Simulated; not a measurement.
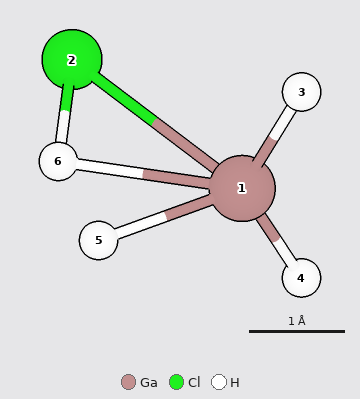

The input geometry (ball-and-stick view, seen at an oblique angle; atoms are numbered from 1 in the order of the input). Sticks mark near contacts. Bond lengths as drawn: Cl–Ga 2.58 Å, Cl–H 1.48 Å and Ga–H 1.56 to 1.97 Å.

**Molecular dynamics of GaH4Cl (part 1 of 4)**

GaH4Cl, computed with RKS PBE/def2-SVP.

It belongs to a series of runs on one base structure; here: dynamics from the highest image of the converged band. Figures and captions count atoms from 1; the log counts them from 0 in places.

## What the program printed
```
Engine: dft, aarch64-unknown-linux-gnu
Functional definition: PBE
  parameter kappa = 0.804
  parameter beta = 0.06672455060314922
  exchange = pbe_x(kappa = kappa, mu = beta*pi^2/3)
  correlation = pbe_c(beta = beta)
782 factors; their error is unknown
mean field evaluation 1: about -64939.6144 eV, gradient 3.1e1 eV
mean field evaluation 2: about -64939.1130 eV, gradient 4.2e1 eV
mean field evaluation 4: about -64941.0147 eV, gradient 1.0e0 eV
mean field evaluation 8: about -64940.9808 eV, gradient 1.4e-2 eV
mean field -64940.98078030 eV, -2386.5370250982 hartree, gradient 4.8e-5 eV, S^2 0.000000; 0 other end points of the search recorded, 0 dependent functions left out
the calculation of the forces begins
reference -64940.98081580 eV, -2386.5370264030 hartree; 26, 26 occupied and 44, 44 virtual orbitals, 782 factors
md step     0: t =     0.00 fs  T =   300.0 K  F+E_penalty+E_count = -64940.98078030 eV  E_kin = 0.155112 eV  conserved = -64940.82566830 eV  (23 SCF iters)
these checks for a lower state are left out or cut short: starts, cluster_reference, orbital_swaps, neighbouring_geometries, increment
782 factors; their error is unknown
mean field evaluation 16: about -64941.0180 eV, gradient 1.7e-3 eV
mean field -64940.97971657 eV, -2386.5369860070 hartree, gradient 8.1e-6 eV, S^2 0.000000; 0 other end points of the search recorded, 0 dependent functions left out
the calculation of the forces begins
reference -64940.97975207 eV, -2386.5369873115 hartree; 26, 26 occupied and 44, 44 virtual orbitals, 782 factors
md step     1: t =     0.50 fs  T =   297.9 K  F+E_penalty+E_count = -64940.97971657 eV  E_kin = 0.154047 eV  conserved = -64940.82566940 eV  (28 SCF iters)
[... from here on the SCF iterations and repeated set-up lines of each step are left out, up to the last step ...]
md step     2: t =     1.00 fs  T =   291.7 K  F+E_penalty+E_count = -64940.97650000 eV  E_kin = 0.150841 eV  conserved = -64940.82565892 eV  (28 SCF iters)
md step     3: t =     1.50 fs  T =   281.8 K  F+E_penalty+E_count = -64940.97132696 eV  E_kin = 0.145689 eV  conserved = -64940.82563769 eV  (28 SCF iters)
md step     4: t =     2.00 fs  T =   268.7 K  F+E_penalty+E_count = -64940.96456139 eV  E_kin = 0.138953 eV  conserved = -64940.82560841 eV  (28 SCF iters)
md step     5: t =     2.50 fs  T =   253.6 K  F+E_penalty+E_count = -64940.95669737 eV  E_kin = 0.131124 eV  conserved = -64940.82557332 eV  (28 SCF iters)
md step     6: t =     3.00 fs  T =   237.5 K  F+E_penalty+E_count = -64940.94831609 eV  E_kin = 0.122780 eV  conserved = -64940.82553644 eV  (28 SCF iters)
md step     7: t =     3.50 fs  T =   221.5 K  F+E_penalty+E_count = -64940.94002904 eV  E_kin = 0.114529 eV  conserved = -64940.82549981 eV  (28 SCF iters)
md step     8: t =     4.00 fs  T =   206.9 K  F+E_penalty+E_count = -64940.93242664 eV  E_kin = 0.106958 eV  conserved = -64940.82546890 eV  (28 SCF iters)
md step     9: t =     4.50 fs  T =   194.5 K  F+E_penalty+E_count = -64940.92601565 eV  E_kin = 0.100570 eV  conserved = -64940.82544604 eV  (28 SCF iters)
md step    10: t =     5.00 fs  T =   185.2 K  F+E_penalty+E_count = -64940.92117280 eV  E_kin = 0.095739 eV  conserved = -64940.82543356 eV  (27 SCF iters)
md step    11: t =     5.50 fs  T =   179.2 K  F+E_penalty+E_count = -64940.91810779 eV  E_kin = 0.092675 eV  conserved = -64940.82543260 eV  (27 SCF iters)
md step    12: t =     6.00 fs  T =   176.8 K  F+E_penalty+E_count = -64940.91684645 eV  E_kin = 0.091404 eV  conserved = -64940.82544279 eV  (27 SCF iters)
md step    13: t =     6.50 fs  T =   177.5 K  F+E_penalty+E_count = -64940.91723693 eV  E_kin = 0.091774 eV  conserved = -64940.82546248 eV  (27 SCF iters)
md step    14: t =     7.00 fs  T =   180.8 K  F+E_penalty+E_count = -64940.91897801 eV  E_kin = 0.093490 eV  conserved = -64940.82548836 eV  (27 SCF iters)
md step    15: t =     7.50 fs  T =   186.0 K  F+E_penalty+E_count = -64940.92166760 eV  E_kin = 0.096151 eV  conserved = -64940.82551681 eV  (27 SCF iters)
md step    16: t =     8.00 fs  T =   192.1 K  F+E_penalty+E_count = -64940.92486100 eV  E_kin = 0.099317 eV  conserved = -64940.82554396 eV  (24 SCF iters)
md step    17: t =     8.50 fs  T =   198.4 K  F+E_penalty+E_count = -64940.92813170 eV  E_kin = 0.102565 eV  conserved = -64940.82556636 eV  (27 SCF iters)
md step    18: t =     9.00 fs  T =   204.1 K  F+E_penalty+E_count = -64940.93112509 eV  E_kin = 0.105543 eV  conserved = -64940.82558164 eV  (27 SCF iters)
md step    19: t =     9.50 fs  T =   208.9 K  F+E_penalty+E_count = -64940.93359799 eV  E_kin = 0.108009 eV  conserved = -64940.82558931 eV  (27 SCF iters)
md step    20: t =    10.00 fs  T =   212.5 K  F+E_penalty+E_count = -64940.93543577 eV  E_kin = 0.109848 eV  conserved = -64940.82558759 eV  (27 SCF iters)
md step    21: t =    10.50 fs  T =   214.8 K  F+E_penalty+E_count = -64940.93665832 eV  E_kin = 0.111080 eV  conserved = -64940.82557874 eV  (28 SCF iters)
md step    22: t =    11.00 fs  T =   216.3 K  F+E_penalty+E_count = -64940.93739829 eV  E_kin = 0.111833 eV  conserved = -64940.82556494 eV  (28 SCF iters)
md step    23: t =    11.50 fs  T =   217.2 K  F+E_penalty+E_count = -64940.93786969 eV  E_kin = 0.112321 eV  conserved = -64940.82554828 eV  (28 SCF iters)
md step    24: t =    12.00 fs  T =   218.2 K  F+E_penalty+E_count = -64940.93832876 eV  E_kin = 0.112797 eV  conserved = -64940.82553168 eV  (28 SCF iters)
md step    25: t =    12.50 fs  T =   219.5 K  F+E_penalty+E_count = -64940.93903095 eV  E_kin = 0.113513 eV  conserved = -64940.82551783 eV  (28 SCF iters)
md step    26: t =    13.00 fs  T =   221.8 K  F+E_penalty+E_count = -64940.94019270 eV  E_kin = 0.114685 eV  conserved = -64940.82550801 eV  (28 SCF iters)
md step    27: t =    13.50 fs  T =   225.2 K  F+E_penalty+E_count = -64940.94196627 eV  E_kin = 0.116463 eV  conserved = -64940.82550328 eV  (28 SCF iters)
md step    28: t =    14.00 fs  T =   230.0 K  F+E_penalty+E_count = -64940.94442654 eV  E_kin = 0.118923 eV  conserved = -64940.82550306 eV  (28 SCF iters)
md step    29: t =    14.50 fs  T =   236.1 K  F+E_penalty+E_count = -64940.94757568 eV  E_kin = 0.122069 eV  conserved = -64940.82550626 eV  (27 SCF iters)
md step    30: t =    15.00 fs  T =   243.4 K  F+E_penalty+E_count = -64940.95135949 eV  E_kin = 0.125848 eV  conserved = -64940.82551169 eV  (27 SCF iters)
md step    31: t =    15.50 fs  T =   251.8 K  F+E_penalty+E_count = -64940.95568960 eV  E_kin = 0.130172 eV  conserved = -64940.82551750 eV  (27 SCF iters)
md step    32: t =    16.00 fs  T =   261.0 K  F+E_penalty+E_count = -64940.96046745 eV  E_kin = 0.134945 eV  conserved = -64940.82552290 eV  (27 SCF iters)
md step    33: t =    16.50 fs  T =   270.9 K  F+E_penalty+E_count = -64940.96559877 eV  E_kin = 0.140071 eV  conserved = -64940.82552777 eV  (27 SCF iters)
md step    34: t =    17.00 fs  T =   281.3 K  F+E_penalty+E_count = -64940.97099670 eV  E_kin = 0.145464 eV  conserved = -64940.82553260 eV  (24 SCF iters)
md step    35: t =    17.50 fs  T =   292.1 K  F+E_penalty+E_count = -64940.97657205 eV  E_kin = 0.151033 eV  conserved = -64940.82553872 eV  (27 SCF iters)
md step    36: t =    18.00 fs  T =   303.0 K  F+E_penalty+E_count = -64940.98221314 eV  E_kin = 0.156665 eV  conserved = -64940.82554827 eV  (27 SCF iters)
md step    37: t =    18.50 fs  T =   313.7 K  F+E_penalty+E_count = -64940.98776020 eV  E_kin = 0.162198 eV  conserved = -64940.82556241 eV  (27 SCF iters)
md step    38: t =    19.00 fs  T =   323.8 K  F+E_penalty+E_count = -64940.99298737 eV  E_kin = 0.167406 eV  conserved = -64940.82558145 eV  (27 SCF iters)
md step    39: t =    19.50 fs  T =   332.7 K  F+E_penalty+E_count = -64940.99760016 eV  E_kin = 0.171996 eV  conserved = -64940.82560379 eV  (27 SCF iters)
md step    40: t =    20.00 fs  T =   339.7 K  F+E_penalty+E_count = -64941.00126051 eV  E_kin = 0.175634 eV  conserved = -64940.82562630 eV  (26 SCF iters)
md step    41: t =    20.50 fs  T =   344.3 K  F+E_penalty+E_count = -64941.00364174 eV  E_kin = 0.177998 eV  conserved = -64940.82564341 eV  (26 SCF iters)
md step    42: t =    21.00 fs  T =   345.9 K  F+E_penalty+E_count = -64941.00451367 eV  E_kin = 0.178865 eV  conserved = -64940.82564856 eV  (26 SCF iters)
md step    43: t =    21.50 fs  T =   344.7 K  F+E_penalty+E_count = -64941.00383885 eV  E_kin = 0.178203 eV  conserved = -64940.82563608 eV  (26 SCF iters)
md step    44: t =    22.00 fs  T =   340.9 K  F+E_penalty+E_count = -64941.00185063 eV  E_kin = 0.176246 eV  conserved = -64940.82560441 eV  (22 SCF iters)
md step    45: t =    22.50 fs  T =   335.6 K  F+E_penalty+E_count = -64940.99907364 eV  E_kin = 0.173516 eV  conserved = -64940.82555749 eV  (23 SCF iters)
md step    46: t =    23.00 fs  T =   330.2 K  F+E_penalty+E_count = -64940.99625700 eV  E_kin = 0.170751 eV  conserved = -64940.82550556 eV  (22 SCF iters)
md step    47: t =    23.50 fs  T =   326.4 K  F+E_penalty+E_count = -64940.99421315 eV  E_kin = 0.168751 eV  conserved = -64940.82546189 eV  (22 SCF iters)
md step    48: t =    24.00 fs  T =   325.2 K  F+E_penalty+E_count = -64940.99360379 eV  E_kin = 0.168162 eV  conserved = -64940.82544201 eV  (23 SCF iters)
md step    49: t =    24.50 fs  T =   327.4 K  F+E_penalty+E_count = -64940.99473001 eV  E_kin = 0.169277 eV  conserved = -64940.82545264 eV  (23 SCF iters)
md step    50: t =    25.00 fs  T =   332.5 K  F+E_penalty+E_count = -64940.99742488 eV  E_kin = 0.171933 eV  conserved = -64940.82549171 eV  (23 SCF iters)
md step    51: t =    25.50 fs  T =   339.5 K  F+E_penalty+E_count = -64941.00108527 eV  E_kin = 0.175537 eV  conserved = -64940.82554839 eV  (23 SCF iters)
md step    52: t =    26.00 fs  T =   346.7 K  F+E_penalty+E_count = -64941.00483931 eV  E_kin = 0.179232 eV  conserved = -64940.82560691 eV  (23 SCF iters)
md step    53: t =    26.50 fs  T =   352.3 K  F+E_penalty+E_count = -64941.00778872 eV  E_kin = 0.182137 eV  conserved = -64940.82565211 eV  (23 SCF iters)
md step    54: t =    27.00 fs  T =   355.0 K  F+E_penalty+E_count = -64941.00924321 eV  E_kin = 0.183569 eV  conserved = -64940.82567395 eV  (24 SCF iters)
md step    55: t =    27.50 fs  T =   354.3 K  F+E_penalty+E_count = -64941.00887819 eV  E_kin = 0.183209 eV  conserved = -64940.82566882 eV  (23 SCF iters)
md step    56: t =    28.00 fs  T =   350.4 K  F+E_penalty+E_count = -64941.00678716 eV  E_kin = 0.181147 eV  conserved = -64940.82564047 eV  (22 SCF iters)
md step    57: t =    28.50 fs  T =   343.9 K  F+E_penalty+E_count = -64941.00342889 eV  E_kin = 0.177832 eV  conserved = -64940.82559674 eV  (23 SCF iters)
md step    58: t =    29.00 fs  T =   336.4 K  F+E_penalty+E_count = -64940.99950268 eV  E_kin = 0.173955 eV  conserved = -64940.82554778 eV  (23 SCF iters)
md step    59: t =    29.50 fs  T =   329.3 K  F+E_penalty+E_count = -64940.99578588 eV  E_kin = 0.170282 eV  conserved = -64940.82550393 eV  (23 SCF iters)
md step    60: t =    30.00 fs  T =   323.9 K  F+E_penalty+E_count = -64940.99296884 eV  E_kin = 0.167495 eV  conserved = -64940.82547427 eV  (22 SCF iters)
md step    61: t =    30.50 fs  T =   321.2 K  F+E_penalty+E_count = -64940.99151614 eV  E_kin = 0.166051 eV  conserved = -64940.82546527 eV  (23 SCF iters)
md step    62: t =    31.00 fs  T =   321.2 K  F+E_penalty+E_count = -64940.99157372 eV  E_kin = 0.166097 eV  conserved = -64940.82547702 eV  (23 SCF iters)
md step    63: t =    31.50 fs  T =   323.8 K  F+E_penalty+E_count = -64940.99294841 eV  E_kin = 0.167441 eV  conserved = -64940.82550719 eV  (23 SCF iters)
md step    64: t =    32.00 fs  T =   328.0 K  F+E_penalty+E_count = -64940.99515411 eV  E_kin = 0.169605 eV  conserved = -64940.82554869 eV  (23 SCF iters)
md step    65: t =    32.50 fs  T =   332.6 K  F+E_penalty+E_count = -64940.99753212 eV  E_kin = 0.171942 eV  conserved = -64940.82558998 eV  (23 SCF iters)
md step    66: t =    33.00 fs  T =   336.2 K  F+E_penalty+E_count = -64940.99942869 eV  E_kin = 0.173810 eV  conserved = -64940.82561877 eV  (23 SCF iters)
md step    67: t =    33.50 fs  T =   338.0 K  F+E_penalty+E_count = -64941.00038957 eV  E_kin = 0.174765 eV  conserved = -64940.82562444 eV  (22 SCF iters)
md step    68: t =    34.00 fs  T =   337.9 K  F+E_penalty+E_count = -64941.00032242 eV  E_kin = 0.174720 eV  conserved = -64940.82560264 eV  (23 SCF iters)
md step    69: t =    34.50 fs  T =   336.5 K  F+E_penalty+E_count = -64940.99956272 eV  E_kin = 0.174005 eV  conserved = -64940.82555754 eV  (22 SCF iters)
md step    70: t =    35.00 fs  T =   335.2 K  F+E_penalty+E_count = -64940.99880158 eV  E_kin = 0.173299 eV  conserved = -64940.82550302 eV  (23 SCF iters)
md step    71: t =    35.50 fs  T =   335.4 K  F+E_penalty+E_count = -64940.99887076 eV  E_kin = 0.173412 eV  conserved = -64940.82545833 eV  (23 SCF iters)
md step    72: t =    36.00 fs  T =   338.5 K  F+E_penalty+E_count = -64941.00044858 eV  E_kin = 0.175008 eV  conserved = -64940.82544092 eV  (23 SCF iters)
md step    73: t =    36.50 fs  T =   344.9 K  F+E_penalty+E_count = -64941.00379633 eV  E_kin = 0.178338 eV  conserved = -64940.82545846 eV  (23 SCF iters)
md step    74: t =    37.00 fs  T =   354.2 K  F+E_penalty+E_count = -64941.00863930 eV  E_kin = 0.183133 eV  conserved = -64940.82550638 eV  (22 SCF iters)
md step    75: t =    37.50 fs  T =   364.9 K  F+E_penalty+E_count = -64941.01424241 eV  E_kin = 0.188674 eV  conserved = -64940.82556880 eV  (23 SCF iters)
md step    76: t =    38.00 fs  T =   375.3 K  F+E_penalty+E_count = -64941.01965024 eV  E_kin = 0.194024 eV  conserved = -64940.82562606 eV  (23 SCF iters)
md step    77: t =    38.50 fs  T =   383.6 K  F+E_penalty+E_count = -64941.02398718 eV  E_kin = 0.198325 eV  conserved = -64940.82566229 eV  (23 SCF iters)
md step    78: t =    39.00 fs  T =   388.8 K  F+E_penalty+E_count = -64941.02670485 eV  E_kin = 0.201035 eV  conserved = -64940.82566970 eV  (23 SCF iters)
md step    79: t =    39.50 fs  T =   390.8 K  F+E_penalty+E_count = -64941.02770438 eV  E_kin = 0.202055 eV  conserved = -64940.82564959 eV  (23 SCF iters)
md step    80: t =    40.00 fs  T =   390.1 K  F+E_penalty+E_count = -64941.02731842 eV  E_kin = 0.201708 eV  conserved = -64940.82561000 eV  (23 SCF iters)
md step    81: t =    40.50 fs  T =   388.0 K  F+E_penalty+E_count = -64941.02618531 eV  E_kin = 0.200624 eV  conserved = -64940.82556139 eV  (22 SCF iters)
md step    82: t =    41.00 fs  T =   386.0 K  F+E_penalty+E_count = -64941.02507167 eV  E_kin = 0.199554 eV  conserved = -64940.82551749 eV  (23 SCF iters)
md step    83: t =    41.50 fs  T =   385.3 K  F+E_penalty+E_count = -64941.02467758 eV  E_kin = 0.199190 eV  conserved = -64940.82548736 eV  (23 SCF iters)
md step    84: t =    42.00 fs  T =   386.8 K  F+E_penalty+E_count = -64941.02547991 eV  E_kin = 0.200002 eV  conserved = -64940.82547810 eV  (23 SCF iters)
md step    85: t =    42.50 fs  T =   390.9 K  F+E_penalty+E_count = -64941.02762186 eV  E_kin = 0.202130 eV  conserved = -64940.82549210 eV  (22 SCF iters)
md step    86: t =    43.00 fs  T =   397.2 K  F+E_penalty+E_count = -64941.03087296 eV  E_kin = 0.205346 eV  conserved = -64940.82552730 eV  (22 SCF iters)
md step    87: t =    43.50 fs  T =   404.4 K  F+E_penalty+E_count = -64941.03466497 eV  E_kin = 0.209088 eV  conserved = -64940.82557669 eV  (22 SCF iters)
md step    88: t =    44.00 fs  T =   411.1 K  F+E_penalty+E_count = -64941.03820688 eV  E_kin = 0.212578 eV  conserved = -64940.82562900 eV  (23 SCF iters)
md step    89: t =    44.50 fs  T =   415.8 K  F+E_penalty+E_count = -64941.04066593 eV  E_kin = 0.214995 eV  conserved = -64940.82567050 eV  (22 SCF iters)
md step    90: t =    45.00 fs  T =   417.2 K  F+E_penalty+E_count = -64941.04138280 eV  E_kin = 0.215694 eV  conserved = -64940.82568844 eV  (22 SCF iters)
md step    91: t =    45.50 fs  T =   414.7 K  F+E_penalty+E_count = -64941.04006751 eV  E_kin = 0.214392 eV  conserved = -64940.82567592 eV  (22 SCF iters)
md step    92: t =    46.00 fs  T =   408.6 K  F+E_penalty+E_count = -64941.03690736 eV  E_kin = 0.211273 eV  conserved = -64940.82563485 eV  (23 SCF iters)
md step    93: t =    46.50 fs  T =   400.3 K  F+E_penalty+E_count = -64941.03253319 eV  E_kin = 0.206956 eV  conserved = -64940.82557715 eV  (23 SCF iters)
md step    94: t =    47.00 fs  T =   391.3 K  F+E_penalty+E_count = -64941.02782943 eV  E_kin = 0.202307 eV  conserved = -64940.82552227 eV  (23 SCF iters)
md step    95: t =    47.50 fs  T =   383.2 K  F+E_penalty+E_count = -64941.02363648 eV  E_kin = 0.198147 eV  conserved = -64940.82548962 eV  (23 SCF iters)
md step    96: t =    48.00 fs  T =   377.1 K  F+E_penalty+E_count = -64941.02045609 eV  E_kin = 0.194966 eV  conserved = -64940.82549043 eV  (23 SCF iters)
md step    97: t =    48.50 fs  T =   372.8 K  F+E_penalty+E_count = -64941.01828146 eV  E_kin = 0.192759 eV  conserved = -64940.82552285 eV  (24 SCF iters)
md step    98: t =    49.00 fs  T =   369.5 K  F+E_penalty+E_count = -64941.01662595 eV  E_kin = 0.191052 eV  conserved = -64940.82557415 eV  (23 SCF iters)
md step    99: t =    49.50 fs  T =   365.7 K  F+E_penalty+E_count = -64941.01472747 eV  E_kin = 0.189105 eV  conserved = -64940.82562287 eV  (23 SCF iters)
md step   100: t =    50.00 fs  T =   360.1 K  F+E_penalty+E_count = -64941.01184951 eV  E_kin = 0.186196 eV  conserved = -64940.82565307 eV  (23 SCF iters)
md step   101: t =    50.50 fs  T =   351.8 K  F+E_penalty+E_count = -64941.00753856 eV  E_kin = 0.181883 eV  conserved = -64940.82565588 eV  (23 SCF iters)
md step   102: t =    51.00 fs  T =   340.7 K  F+E_penalty+E_count = -64941.00176706 eV  E_kin = 0.176136 eV  conserved = -64940.82563132 eV  (22 SCF iters)
md step   103: t =    51.50 fs  T =   327.5 K  F+E_penalty+E_count = -64940.99493242 eV  E_kin = 0.169345 eV  conserved = -64940.82558763 eV  (22 SCF iters)
md step   104: t =    52.00 fs  T =   313.7 K  F+E_penalty+E_count = -64940.98773529 eV  E_kin = 0.162199 eV  conserved = -64940.82553612 eV  (22 SCF iters)
md step   105: t =    52.50 fs  T =   300.8 K  F+E_penalty+E_count = -64940.98099622 eV  E_kin = 0.155507 eV  conserved = -64940.82548940 eV  (23 SCF iters)
md step   106: t =    53.00 fs  T =   290.1 K  F+E_penalty+E_count = -64940.97545845 eV  E_kin = 0.150001 eV  conserved = -64940.82545749 eV  (23 SCF iters)
md step   107: t =    53.50 fs  T =   282.7 K  F+E_penalty+E_count = -64940.97162404 eV  E_kin = 0.146176 eV  conserved = -64940.82544766 eV  (23 SCF iters)
md step   108: t =    54.00 fs  T =   278.9 K  F+E_penalty+E_count = -64940.96964390 eV  E_kin = 0.144182 eV  conserved = -64940.82546206 eV  (23 SCF iters)
md step   109: t =    54.50 fs  T =   278.1 K  F+E_penalty+E_count = -64940.96928234 eV  E_kin = 0.143783 eV  conserved = -64940.82549934 eV  (22 SCF iters)
md step   110: t =    55.00 fs  T =   279.3 K  F+E_penalty+E_count = -64940.96995193 eV  E_kin = 0.144402 eV  conserved = -64940.82554952 eV  (23 SCF iters)
md step   111: t =    55.50 fs  T =   280.9 K  F+E_penalty+E_count = -64940.97083888 eV  E_kin = 0.145235 eV  conserved = -64940.82560435 eV  (22 SCF iters)
md step   112: t =    56.00 fs  T =   281.3 K  F+E_penalty+E_count = -64940.97107265 eV  E_kin = 0.145423 eV  conserved = -64940.82564939 eV  (23 SCF iters)
md step   113: t =    56.50 fs  T =   279.0 K  F+E_penalty+E_count = -64940.96994514 eV  E_kin = 0.144274 eV  conserved = -64940.82567159 eV  (23 SCF iters)
```

Time and hardware: the PBE/def2-SVP dynamics run behind this (6 atoms in its input) needed 4.3 min of wall time on one thread of Arm Neoverse V2, with a peak memory of 0.11 GiB. Launch command: `dft run input.yaml --threads 1 --pin off --max-ram 2048MiB --backend cpu --events-out ev --progress --plain --runs-dir out`. The host was shared with other jobs. The program was a development build.
